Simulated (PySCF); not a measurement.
# Run report: C₄H₄F₃N₃, NMR shielding calculation

C₄H₄F₃N₃, SMILES Cn1cnc(C(F)(F)F)n1, computed with GIAO PBE0/pcSseg-1 NMR shielding, non-relativistic, gas phase (PySCF 2.14.0).

The geometry comes from this level: GFN2-xTB. Figures and captions count atoms from 1; the log counts them from 0 in places.

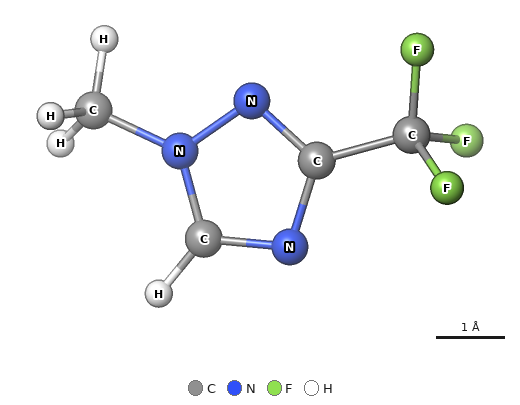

Figure 1. The structure (ball-and-stick view, seen at a tilt). Bond lengths as drawn: C–C 1.49 Å, C–F 1.34 Å, C–H 1.07 to 1.09 Å, C–N 1.31 to 1.43 Å and N–N 1.33 Å.

Results in brief

```tsv
quantity	value
outcome	converged
total energy	−617.914292 hartree
HOMO	−8.36 eV
LUMO	−0.53 eV
dipole moment	6.10 D
isotropic shielding, C	28.3 to 150.4 ppm
isotropic shielding, N	−79.1 to 33.5 ppm
isotropic shielding, F	239.0 to 261.4 ppm
isotropic shielding, H	23.7 to 27.7 ppm
hardware	1 CPU thread, shared host
wall time	32 s
peak memory	0.83 GiB
```

Input
```
{"job": {"kind": "nmr", "xc": "PBE0", "basis": "pcSseg-1"}, "charge": 0, "multiplicity": 1}
C     -2.280794     0.681780     0.223018
N     -1.012062     0.046305     0.018365
C     -0.731381    -1.225729    -0.313009
N      0.567381    -1.401708    -0.372736
C      1.056009    -0.186268    -0.060419
C      2.513871     0.121326    -0.014047
F      2.766723     1.264489     0.633254
F      3.216554    -0.837418     0.600175
F      3.038329     0.252800    -1.244500
N      0.125228     0.713633     0.179944
H     -2.128247     1.758039     0.177332
H     -2.982432     0.371659    -0.549938
H     -2.683206     0.420019     1.203369
H     -1.466652    -1.979401    -0.502974
```

The first line tells a small driver script what to run in PySCF; the rest is the geometry in Å.

Command:
```bash
OMP_NUM_THREADS=1 python <driver script> task.json out
```

What the program printed
```
coarse grid: 13272 points
cycle   1  E = -617.6787126343  dE =  2.103e+00  |g| = 9.533e-01  |ddm| = 3.591e+00
cycle   2  E = -617.4953742886  dE =  1.833e-01  |g| = 1.458e+00  |ddm| = 1.317e+00
cycle   3  E = -617.8390388000  dE = -3.437e-01  |g| = 8.958e-02  |ddm| = 7.869e-01
cycle   4  E = -617.8393239495  dE = -2.851e-04  |g| = 7.939e-02  |ddm| = 1.079e-01
cycle   5  E = -617.8406188890  dE = -1.295e-03  |g| = 1.772e-02  |ddm| = 6.421e-02
cycle   6  E = -617.8406762951  dE = -5.741e-05  |g| = 5.633e-03  |ddm| = 1.403e-02
cycle   7  E = -617.8406825721  dE = -6.277e-06  |g| = 1.443e-03  |ddm| = 4.454e-03
final grid: 134112 points
cycle   8  E = -617.9142825056  dE = -5.395e-05  |g| = 6.595e-03  |ddm| = 3.041e-02
cycle   9  E = -617.9142802886  dE =  2.217e-06  |g| = 7.912e-03  |ddm| = 1.065e-02
cycle  10  E = -617.9142919640  dE = -1.168e-05  |g| = 1.020e-03  |ddm| = 5.289e-03
cycle  11  E = -617.9142921381  dE = -1.741e-07  |g| = 2.951e-04  |ddm| = 8.349e-04
cycle  12  E = -617.9142921512  dE = -1.313e-08  |g| = 1.488e-04  |ddm| = 2.591e-04
cycle  13  E = -617.9142921551  dE = -3.914e-09  |g| = 3.070e-05  |ddm| = 1.164e-04
cycle  14  E = -617.9142921553  dE = -1.864e-10  |g| = 1.290e-05  |ddm| = 3.188e-05
```

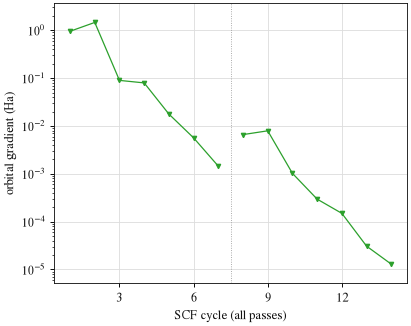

Figure 2. Convergence of the self-consistent field: orbital gradient against the SCF cycle. The dotted line marks the change from a coarse to the final integration grid. The first 7 cycles use a coarse grid, the final grid takes over at cycle 8, and the field converges after 14 cycles in all.

```
converged SCF energy = -617.9142921553

GIAO shielding tensors (ppm)
atom      isotropic    diamagn.    paramagn.     s11        s22        s33       span
  0 C      150.379     244.127     -93.749    129.773    132.426    188.937     59.164
  1 N       33.513     335.661    -302.148    -91.776     67.198    125.118    216.895
  2 C       38.602     253.379    -214.777    -31.202     36.044    110.963    142.165
  3 N      -33.608     331.364    -364.972   -231.604    -93.142    223.922    455.526
  4 C       28.329     262.017    -233.688    -48.307     35.196     98.097    146.403
  5 C       57.879     236.915    -179.036     46.079     58.941     68.617     22.538
  6 F      261.449     471.456    -210.008    182.762    252.650    348.934    166.171
  7 F      250.010     468.692    -218.681    171.817    241.216    336.998    165.181
  8 F      239.033     469.896    -230.863    153.381    231.465    332.251    178.870
  9 N      -79.075     327.515    -406.590   -301.504    -83.155    147.434    448.939
 10 H       27.241      28.774      -1.533     22.127     26.956     32.638     10.511
 11 H       27.738      28.179      -0.441     23.189     26.532     33.493     10.303
 12 H       27.748      28.089      -0.341     23.905     25.177     34.161     10.257
 13 H       23.719      31.474      -7.755     20.420     24.096     26.641      6.221
```

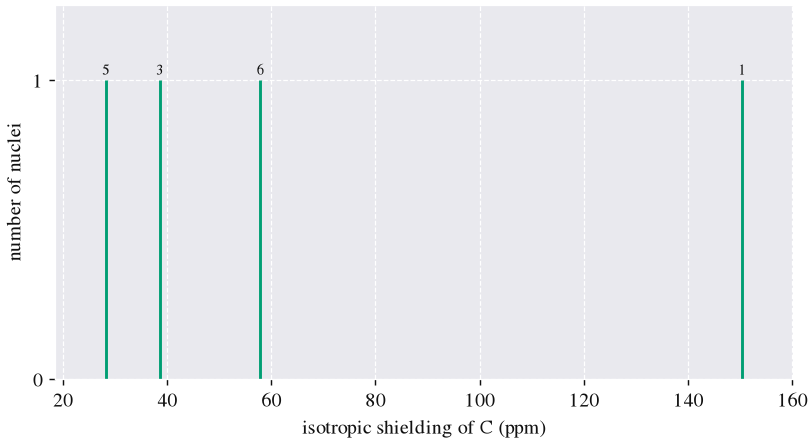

Figure 3. Isotropic shieldings of the carbon nuclei in this fixed geometry, labelled by atom number; shielding grows to the right, so chemical shift grows to the left. The least shielded is C5 (28.3 ppm), the most shielded C1 (150.4 ppm).

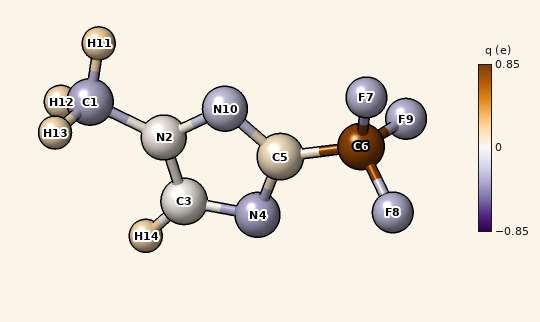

Figure 4. IAO charges, as the colour of each atom (ball-and-stick view, seen at a tilt; atoms are numbered from 1 in the order of the input). By element: C −0.32 to +0.81, N −0.32 to +0.04, F −0.28 to −0.27 and H +0.17 to +0.19 e.

Hardware used: one thread of Intel Xeon Platinum 8488C. The machine was shared with other jobs.
